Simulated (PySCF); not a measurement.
# 2-aminothiophenol: a tour of settings

Which settings matter for 2-aminothiophenol (`Nc1ccccc1S`)?

Computed with PySCF 2.14.0, with density-fitted response routines of our own, on a single molecule in the gas phase. Atoms are numbered from 0 throughout.

## (1) The molecule as given

15 atoms, charge 0, multiplicity 1; geometry from: GFN2-xTB.

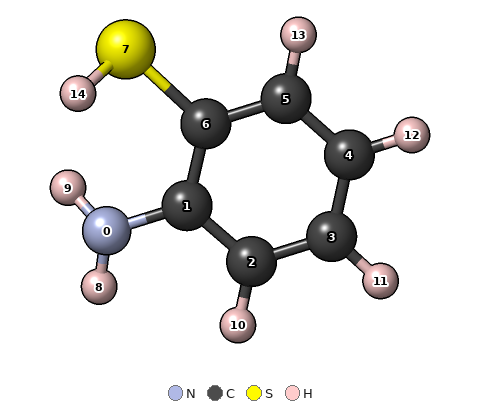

The starting geometry (nitrogen light blue, carbon dark grey, sulfur yellow, hydrogen pink), atoms numbered; sticks join atoms by distance.

## (2) NMR shieldings: PBE0/pcSseg-1

Job settings and geometry (Å):

```
{"job": {"kind": "nmr", "xc": "PBE0", "basis": "pcSseg-1"}, "charge": 0, "multiplicity": 1}
N      1.921989    -0.993135    -0.036189
C      0.639607    -0.483207     0.007893
C     -0.472973    -1.306826    -0.160026
C     -1.751616    -0.785151    -0.156282
C     -1.953172     0.573918     0.018075
C     -0.861958     1.411327     0.164694
C      0.419437     0.892762     0.145361
S      1.804892     2.004056     0.342708
H      1.991845    -1.991419     0.082810
H      2.608804    -0.469571     0.488655
H     -0.317198    -2.369288    -0.282925
H     -2.596379    -1.445862    -0.281806
H     -2.951595     0.981730     0.033801
H     -0.995965     2.475087     0.289199
H      2.509868     1.513568    -0.677878
```

Method: GIAO PBE0/pcSseg-1 NMR shielding, non-relativistic, gas phase.

Run with:

```
$ OMP_NUM_THREADS=1 python probes_run.py task.json out
```

One launch serves the whole session: the jobs run in the order shown.

Output:

```text
coarse grid: 13544 points
cycle   1  E = -685.1741352488  dE =  1.456e+00  |g| = 4.093e-01  |ddm| = 3.996e+00
cycle   2  E = -685.1653712445  dE =  8.764e-03  |g| = 4.604e-01  |ddm| = 1.046e+00
cycle   3  E = -685.2186009721  dE = -5.323e-02  |g| = 9.235e-02  |ddm| = 5.509e-01
cycle   4  E = -685.2205752527  dE = -1.974e-03  |g| = 4.081e-02  |ddm| = 1.438e-01
cycle   5  E = -685.2210022159  dE = -4.270e-04  |g| = 8.528e-03  |ddm| = 6.246e-02
cycle   6  E = -685.2210213338  dE = -1.912e-05  |g| = 1.971e-03  |ddm| = 1.532e-02
cycle   7  E = -685.2210219816  dE = -6.478e-07  |g| = 6.042e-04  |ddm| = 2.341e-03
final grid: 127592 points
cycle   8  E = -685.2672719115  dE = -2.978e-05  |g| = 8.456e-03  |ddm| = 4.805e-02
cycle   9  E = -685.2672632726  dE =  8.639e-06  |g| = 1.027e-02  |ddm| = 2.152e-02
cycle  10  E = -685.2672896395  dE = -2.637e-05  |g| = 9.507e-04  |ddm| = 1.290e-02
cycle  11  E = -685.2672898618  dE = -2.223e-07  |g| = 3.500e-04  |ddm| = 1.481e-03
cycle  12  E = -685.2672898961  dE = -3.431e-08  |g| = 5.076e-05  |ddm| = 4.299e-04
cycle  13  E = -685.2672898967  dE = -5.591e-10  |g| = 2.545e-05  |ddm| = 9.179e-05
converged SCF energy = -685.2672898967

GIAO shielding tensors (ppm)
atom      isotropic    diamagn.    paramagn.     s11        s22        s33       span
  0 N      186.083     318.435    -132.352    156.617    178.000    223.631     67.014
  1 C       35.955     251.962    -216.007    -55.335     10.674    152.525    207.860
  2 C       69.378     253.691    -184.313    -18.509     63.974    162.670    181.180
  3 C       52.890     253.079    -200.189    -56.484     39.657    175.496    231.980
  4 C       63.852     253.964    -190.112    -39.080     54.769    175.868    214.948
  5 C       48.173     249.717    -201.543    -57.705     44.006    158.219    215.924
  6 C       67.731     260.828    -193.098    -12.629     67.874    147.946    160.574
  7 S      580.852    1055.448    -474.596    419.279    532.035    791.243    371.965
  8 H       28.191      31.961      -3.769     20.788     26.827     36.959     16.171
  9 H       27.892      32.759      -4.867     19.936     29.538     34.202     14.266
 10 H       24.881      31.981      -7.100     20.639     25.145     28.858      8.220
 11 H       24.346      30.186      -5.841     21.022     25.181     26.834      5.812
 12 H       24.780      30.226      -5.447     21.313     26.029     26.997      5.685
 13 H       23.985      31.018      -7.033     19.579     23.302     29.073      9.495
 14 H       28.971      29.618      -0.647     22.003     27.389     37.521     15.518
```

It took 24 s on 1 thread of Intel Xeon Platinum 8488C, shared host; peak memory 0.83 GiB.

The references, computed at this level on geometries of the same kind, shield at (ppm): 1H TMS 31.72, 13C TMS 186.9, 15N NH3 267.7, 33S CS2 504. Their shielding less the atom's gives the shift. The references are single molecules in the gas phase, so shifts against H2O, NH3, PH3, H3PO4 or CFCl3 are not on the usual liquid scales and can be off by tens of ppm. Atoms listed in one row are averaged.

```csv
atoms,environment,σ (ppm),δ (ppm),δ scaled to CDCl3
C1,aromatic carbon bearing nitrogen,36.0,151.0,145.4
C5,aromatic CH,48.2,138.8,133.5
C3,aromatic CH,52.9,134.0,128.9
C4,aromatic CH,63.9,123.1,118.2
C6,aromatic carbon bearing sulfur,67.7,119.2,110.0
C2,aromatic CH,69.4,117.5,112.8
H13,hydrogen on an aromatic CH,23.98,7.73,7.40
H11,hydrogen on an aromatic CH,24.35,7.37,7.05
H12,hydrogen on an aromatic CH,24.78,6.94,6.65
H10,hydrogen on an aromatic CH,24.88,6.84,6.55
"H8, H9",hydrogen on an aniline-type nitrogen,28.04,3.68,–
H14,hydrogen on a thiol sulfur,28.97,2.75,–
N0,aniline-type nitrogen,186.1,81.6,–
S7,thiol sulfur,581,-77,–
```

The scaled column applies a straight-line fit of computed shieldings to shifts measured in CDCl3, with any fitted terms for Cl, Br or S neighbours (root-mean-square error 0.16 ppm for H, 1.9 ppm for C).

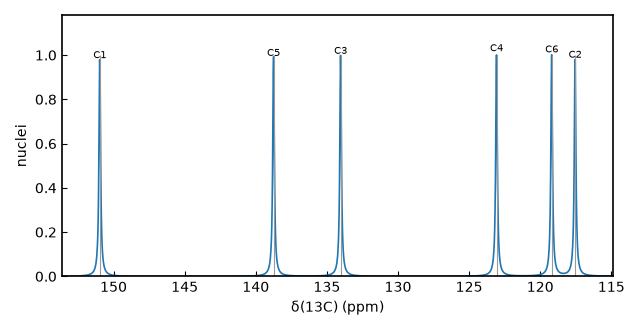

13C lines at the computed shifts, without couplings. Lines are broadened to a width of 0.13 ppm (Lorentzian).

Charges from the same density, by scheme (e):

```csv
atoms,Mulliken,IAO,Hirshfeld,ESP fit
N0,-0.44,-0.51,-0.20,-0.79
C1,0.19,0.12,0.04,0.36
C2,-0.06,-0.20,-0.08,-0.32
C3,-0.06,-0.14,-0.05,-0.08
C4,-0.09,-0.18,-0.07,-0.29
C5,0.03,-0.15,-0.06,-0.03
C6,-0.41,-0.15,-0.04,-0.09
S7,-0.02,-0.03,-0.04,-0.26
```

IAO charges:

N0 -0.51; C1 0.12; C2 -0.20; C3 -0.14; C4 -0.18; C5 -0.15; C6 -0.15; S7 -0.03; H8 0.27; H9 0.27; H10 0.14; H11 0.15; H12 0.15; H13 0.16; H14 0.10

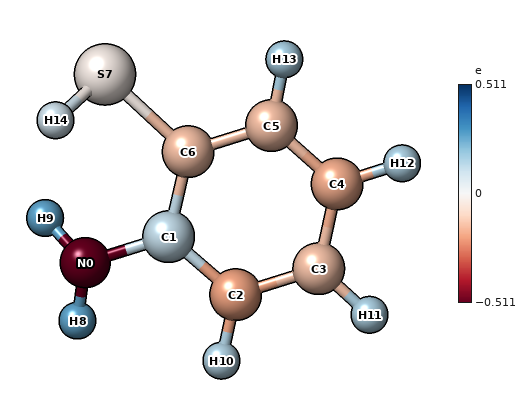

IAO charges, as colours on the atoms.

Mayer bond orders: N0–C1 1.18, C1–C2 1.35, C2–C3 1.47, C3–C4 1.42, C4–C5 1.45, C5–C6 1.44, C6–S7 1.14, C6–C1 1.23.

Ring of atoms C1, C2, C3, C4, C5, C6: NICS(0) -8.5, NICS(1) -10.4, NICS(1)zz -24.9 ppm (means of both faces).

## (3) Excited states and response: PBE0/def2-SVPD

Same as in step 2 but for these lines:

```diff
@@ -1,2 +1,2 @@
-{"job": {"kind": "nmr", "xc": "PBE0", "basis": "pcSseg-1"}, "charge": 0, "multiplicity": 1}
+{"job": {"kind": "uv", "xc": "PBE0", "basis": "def2-SVPD", "nstates": 6, "ntriplets": 2}, "charge": 0, "multiplicity": 1}
 N      1.921989    -0.993135    -0.036189
```

With the program's defaults for keys left out, this is: TDDFT PBE0/def2-SVPD, vertical, gas phase, core orbitals frozen in the response.

Output:

```text
coarse grid: 13544 points
cycle   1  E = -684.8975048189  dE =  1.377e+00  |g| = 3.911e-01  |ddm| = 1.368e+01
cycle   2  E = -684.8855050700  dE =  1.200e-02  |g| = 4.538e-01  |ddm| = 2.981e+00
cycle   3  E = -684.9398812890  dE = -5.438e-02  |g| = 8.564e-02  |ddm| = 1.603e+00
cycle   4  E = -684.9415539827  dE = -1.673e-03  |g| = 4.068e-02  |ddm| = 4.375e-01
cycle   5  E = -684.9419896789  dE = -4.357e-04  |g| = 8.921e-03  |ddm| = 1.800e-01
cycle   6  E = -684.9420127261  dE = -2.305e-05  |g| = 1.716e-03  |ddm| = 4.146e-02
cycle   7  E = -684.9420134046  dE = -6.785e-07  |g| = 6.574e-04  |ddm| = 9.188e-03
final grid: 127592 points
cycle   8  E = -685.0147548753  dE = -3.345e-05  |g| = 8.302e-03  |ddm| = 2.948e-01
cycle   9  E = -685.0147442940  dE =  1.058e-05  |g| = 1.038e-02  |ddm| = 6.335e-02
cycle  10  E = -685.0147728981  dE = -2.860e-05  |g| = 9.564e-04  |ddm| = 3.621e-02
cycle  11  E = -685.0147731230  dE = -2.249e-07  |g| = 3.794e-04  |ddm| = 4.975e-03
cycle  12  E = -685.0147731644  dE = -4.140e-08  |g| = 5.158e-05  |ddm| = 1.457e-03
cycle  13  E = -685.0147731649  dE = -5.484e-10  |g| = 2.937e-05  |ddm| = 3.240e-04
converged SCF energy = -685.0147731649

Static polarisability (au): isotropic 99.160, principal 61.452 107.869 128.160

Singlet excitations
state   eV       nm        f      main configurations
  1   4.7448    261.3   0.06474   H->L 0.86, H-1->L+1 0.09
  2   5.2244    237.3   0.03820   H->L+1 0.53, H->L+2 0.20, H-1->L 0.10
  3   5.4563    227.2   0.01958   H->L+2 0.68, H-1->L 0.22
  4   5.5588    223.0   0.00625   H->L+3 0.77, H-1->L 0.09
  5   5.8377    212.4   0.16016   H->L+1 0.26, H-1->L 0.24, H-1->L+1 0.16
  6   5.9087    209.8   0.05440   H-1->L+1 0.26, H-1->L 0.23, H->L+4 0.13

Triplet excitations (Tamm-Dancoff, eV): 3.8346 3.9564
```

It took 35 s on 1 thread of Intel Xeon Platinum 8488C, shared host; peak memory 0.93 GiB.

The orbitals next to the gap, with their largest atomic shares:

```csv
orbital,eV,atoms
HOMO−3,-9.23,"N0 30 %, C4 16 %, C5 12 %"
HOMO−2,-8.09,"S7 38 %, C6 17 %, C3 12 %"
HOMO−1,-6.87,"S7 30 %, C5 16 %, C2 16 %"
HOMO,-6.11,"N0 22 %, C4 14 %, C1 13 %"
LUMO,-0.35,"C3 18 %, C5 18 %, C6 17 %"
LUMO+1,0.03,"C1 19 %, C4 16 %, C5 10 %"
LUMO+2,0.42,"S7 37 %, H14 11 %, C1 9 %"
```

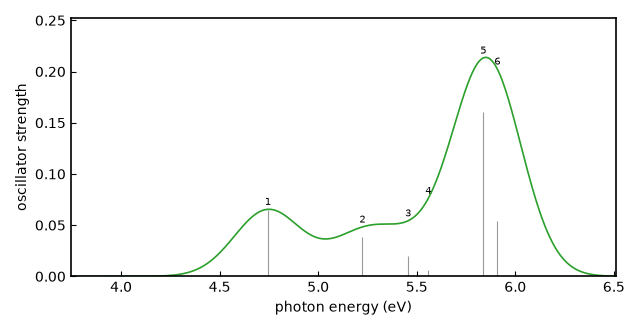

Absorption spectrum from the 6 singlet states computed; above the last one it falls off for lack of states. Lines are broadened to a width of 0.40 eV (Gaussian).

Further results of this job:

```csv
property,computed
dipole moment (D),1.89
polarisability (Å³),14.69
HOMO–LUMO gap (eV),5.76
−ε(HOMO) (eV),6.11
```

## (4) Ultraviolet spectrum: PBE0/6-31G*

Same as in step 3 but for these lines:

```diff
@@ -1,2 +1,2 @@
-{"job": {"kind": "uv", "xc": "PBE0", "basis": "def2-SVPD", "nstates": 6, "ntriplets": 2}, "charge": 0, "multiplicity": 1}
+{"job": {"kind": "uv", "xc": "PBE0", "basis": "6-31G*", "nstates": 6, "ntriplets": 0, "tda": true}, "charge": 0, "multiplicity": 1}
 N      1.921989    -0.993135    -0.036189
```

With the program's defaults for keys left out, this is: TDA PBE0/6-31G*, vertical, gas phase, core orbitals frozen in the response.

Output:

```text
coarse grid: 13544 points
cycle   1  E = -685.3205100239  dE =  1.475e+00  |g| = 4.252e-01  |ddm| = 4.105e+00
cycle   2  E = -685.3159227865  dE =  4.587e-03  |g| = 4.546e-01  |ddm| = 1.100e+00
cycle   3  E = -685.3699767284  dE = -5.405e-02  |g| = 9.503e-02  |ddm| = 6.066e-01
cycle   4  E = -685.3722553477  dE = -2.279e-03  |g| = 3.603e-02  |ddm| = 1.442e-01
cycle   5  E = -685.3725953051  dE = -3.400e-04  |g| = 8.180e-03  |ddm| = 5.309e-02
cycle   6  E = -685.3726151766  dE = -1.987e-05  |g| = 1.599e-03  |ddm| = 1.528e-02
cycle   7  E = -685.3726157807  dE = -6.040e-07  |g| = 5.886e-04  |ddm| = 2.249e-03
final grid: 127592 points
cycle   8  E = -685.2899293766  dE = -2.573e-05  |g| = 8.820e-03  |ddm| = 3.004e-02
cycle   9  E = -685.2899212592  dE =  8.117e-06  |g| = 1.045e-02  |ddm| = 2.337e-02
cycle  10  E = -685.2899506717  dE = -2.941e-05  |g| = 9.752e-04  |ddm| = 1.361e-02
cycle  11  E = -685.2899509166  dE = -2.449e-07  |g| = 3.363e-04  |ddm| = 1.505e-03
cycle  12  E = -685.2899509490  dE = -3.236e-08  |g| = 4.279e-05  |ddm| = 4.196e-04
cycle  13  E = -685.2899509494  dE = -3.574e-10  |g| = 2.712e-05  |ddm| = 8.307e-05
converged SCF energy = -685.2899509494

Static polarisability (au): isotropic 80.277, principal 35.628 93.724 111.480

Singlet excitations
state   eV       nm        f      main configurations
  1   5.0211    246.9   0.06196   H->L 0.76, H-1->L+1 0.15
  2   5.4853    226.0   0.02954   H->L+2 0.37, H->L+1 0.34, H-1->L 0.12
  3   5.8828    210.8   0.02167   H->L+2 0.47, H-1->L 0.39
  4   6.2239    199.2   0.09640   H-1->L+2 0.41, H->L+1 0.28, H-1->L+1 0.17
  5   6.4117    193.4   0.12060   H-1->L 0.22, H-2->L 0.14, H-1->L+1 0.14
  6   6.6990    185.1   0.13893   H-1->L+2 0.35, H-1->L+1 0.33, H-2->L 0.11
```

Wall time 12 s (1 thread of Intel Xeon Platinum 8488C, shared host); peak memory 0.67 GiB.

In short: HOMO -5.80 eV, LUMO 0.14 eV; lowest singlet 5.02 eV.

(Continued in part 2 of 2.)
